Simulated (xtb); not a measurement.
# C3H3NO (propiolamide): GFN2-xTB

Aim: the vertical ionisation energy of C3H3NO (propiolamide) at GFN2-xTB, from 2 runs. 

Program for the calculation: xtb 6.7.1.

10 further runs of the same task are left out: 10 set aside as unsound or not needed.

**1. The system as given**

C3H3NO: 8 atoms, total charge 0, spin state singlet. SMILES: `C#CC(N)=O`. The shape is that of a GFN2-xTB optimisation. This is one conformer, not always the lowest.

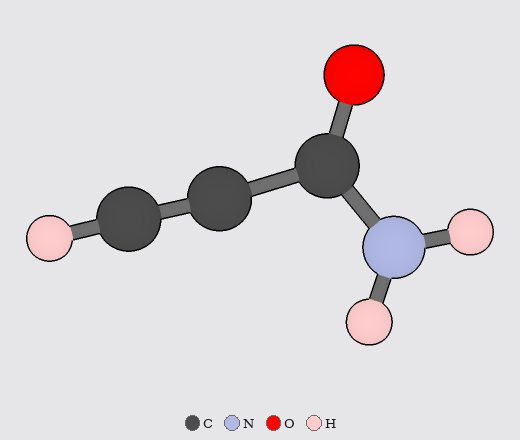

Viewed from a chosen angle; carbon dark grey, nitrogen light blue, oxygen red, hydrogen pink.

**2. Energy and forces at GFN2-xTB**

struc.xyz reads:

```xyz
8
C3H3NO
C     -0.746830     1.842200     0.586510
C     -0.131840     0.880010     0.219570
C      0.699250    -0.219240    -0.230440
N      0.029210    -1.396710    -0.301410
O      1.868350    -0.093000    -0.511260
H     -1.299710     2.675210     0.909810
H      0.525720    -2.217380    -0.606840
H     -0.944160    -1.471080    -0.065950
```

Command:

```sh
$ xtb struc.xyz --grad --gfn 2 --parallel 1 > struc.out
```

Output:

```text
* xtb version 6.7.1
[...]
          :  # basis functions                  23          :
[...]
          :  # electrons                        26          :
[...]
          :  Hamiltonian                  GFN2-xTB          :
[...]
          :  net charge                          0          :
          :  unpaired electrons                  0          :
[...]
   *** convergence criteria satisfied after 11 iterations ***
[...]
         ::                     SUMMARY                     ::
         :::::::::::::::::::::::::::::::::::::::::::::::::::::
         :: total energy             -14.858519524800 Eh    ::
         :: gradient norm              0.000354121281 Eh/a0 ::
         :: HOMO-LUMO gap              4.247175354081 eV    ::
         ::.................................................::
         :: SCC energy               -15.114181414914 Eh    ::
         :: -> isotropic ES            0.039988223911 Eh    ::
         :: -> anisotropic ES          0.001766186287 Eh    ::
         :: -> anisotropic XC          0.010130593449 Eh    ::
         :: -> dispersion             -0.003729965964 Eh    ::
         :: repulsion energy           0.255661890114 Eh    ::
         :: add. restraining           0.000000000000 Eh    ::
         :: total charge               0.000000000000 e     ::
         :::::::::::::::::::::::::::::::::::::::::::::::::::::
[...]
        13        2.0000           -0.4069398             -11.0734 (HOMO)
        14                         -0.2508590              -6.8262 (LUMO)
[...]
     #   Z          covCN         q      C6AA      α(0)
     1   6 C        1.909    -0.068    32.949     9.270
     2   6 C        1.976    -0.041    32.161     9.158
     3   6 C        2.745     0.314    21.662     7.621
     4   7 N        2.647    -0.261    26.770     7.684
     5   8 O        0.859    -0.411    21.894     6.273
     6   1 H        0.928     0.096     1.822     2.111
     7   1 H        0.860     0.191     1.156     1.684
     8   1 H        0.860     0.180     1.215     1.727
[...]
molecular dipole:
                 x           y           z       tot (Debye)
 q only:       -1.310      -0.487       0.240
   full:       -1.580      -0.578       0.290       4.338
molecular quadrupole (traceless):
[...]
          | TOTAL ENERGY              -14.858519524800 Eh   |
          | GRADIENT NORM               0.000354121281 Eh/α |
          | HOMO-LUMO GAP               4.247175354081 eV   |
           -------------------------------------------------
[...]
```

Standard error:

```text
normal termination of xtb
```

Wall time 0.046 s (1 thread of Intel Xeon Platinum 8259CL at 2.50GHz (Skylake/Cascade Lake), shared host).

**3. The doublet cation at the same level**

start.xyz reads:

```xyz
8
propiolamide
C     -0.74683000     1.84220000     0.58651000
C     -0.13184000     0.88001000     0.21957000
C      0.69925000    -0.21924000    -0.23044000
N      0.02921000    -1.39671000    -0.30141000
O      1.86835000    -0.09300000    -0.51126000
H     -1.29971000     2.67521000     0.90981000
H      0.52572000    -2.21738000    -0.60684000
H     -0.94416000    -1.47108000    -0.06595000
```

Command:

```sh
$ xtb start.xyz --grad --chrg 1 -u 1 > run.log
```

Output:

```text
* xtb version 6.7.1
[...]
          :  # basis functions                  23          :
[...]
          :  # electrons                        25          :
[...]
          :  Hamiltonian                  GFN2-xTB          :
[...]
          :  net charge                          1          :
          :  unpaired electrons                  1          :
[...]
   *** convergence criteria satisfied after 21 iterations ***
[...]
         ::                     SUMMARY                     ::
         :::::::::::::::::::::::::::::::::::::::::::::::::::::
         :: total energy             -14.306694245809 Eh    ::
         :: gradient norm              0.051614543358 Eh/a0 ::
         :: HOMO-LUMO gap              4.717708484049 eV    ::
         ::.................................................::
         :: SCC energy               -14.562356135923 Eh    ::
         :: -> isotropic ES            0.131019313176 Eh    ::
         :: -> anisotropic ES         -0.016940002699 Eh    ::
         :: -> anisotropic XC          0.013196684322 Eh    ::
         :: -> dispersion             -0.003172732292 Eh    ::
         :: repulsion energy           0.255661890114 Eh    ::
         :: add. restraining           0.000000000000 Eh    ::
         :: total charge               1.000000000000 e     ::
         :::::::::::::::::::::::::::::::::::::::::::::::::::::
[...]
        13        1.1761           -0.6893847             -18.7591 (HOMO)
        14                         -0.5160121             -14.0414 (LUMO)
[...]
     #   Z          covCN         q      C6AA      α(0)
     1   6 C        1.909     0.042    30.026     8.849
     2   6 C        1.976     0.059    29.559     8.780
     3   6 C        2.745     0.348    21.091     7.520
     4   7 N        2.647    -0.146    24.172     7.302
     5   8 O        0.859    -0.088    16.343     5.420
     6   1 H        0.928     0.239     0.923     1.502
     7   1 H        0.860     0.277     0.785     1.388
     8   1 H        0.860     0.269     0.812     1.412
[...]
molecular dipole:
                 x           y           z       tot (Debye)
 q only:       -0.725      -0.201       0.147
   full:       -0.804      -0.278       0.149       2.195
molecular quadrupole (traceless):
[...]
          | TOTAL ENERGY              -14.306694245809 Eh   |
          | GRADIENT NORM               0.051614543358 Eh/α |
          | HOMO-LUMO GAP               4.717708484049 eV   |
           -------------------------------------------------
[...]
```

Standard error:

```text
normal termination of xtb
```

Wall time 0.046 s (1 thread of Intel Xeon Platinum 8259CL at 2.50GHz (Skylake/Cascade Lake), shared host).

**4. Results**

At GFN2-xTB:

| quantity | value |
| --- | --- |
| singlet C3H3NO: total energy | -14.85852 Eh |
| singlet C3H3NO: dipole moment | 4.34 D |
| singlet C3H3NO: HOMO energy | -11.07 eV |
| singlet C3H3NO: LUMO energy | -6.83 eV |
| singlet C3H3NO: HOMO–LUMO gap | 4.25 eV |
| singlet C3H3NO: dispersion energy | -9.79 kJ/mol |
| singlet C3H3NO: largest force on an atom | 0.009 eV/Å |
| singlet C3H3NO: mean polarisability (D4 model) | 45.5 bohr³ |
| doublet cation: total energy | -14.30669 Eh |
| doublet cation: HOMO energy (partly filled) | -18.76 eV |
| doublet cation: LUMO energy | -14.04 eV |
| doublet cation: dispersion energy | -8.33 kJ/mol |
| doublet cation: largest force on an atom | 1.951 eV/Å |
| doublet cation: mean polarisability (D4 model) | 42.2 bohr³ |
| vertical ionisation energy (to the doublet cation) | 15.016 eV |

In words: Removing an electron at fixed nuclei costs 15.02 eV (1449 kJ/mol). No empirical shift is applied, and without it xTB methods put this difference several eV too high. Mulliken charges (doublet cation) run from -0.15 on N4 to +0.35 on C3.
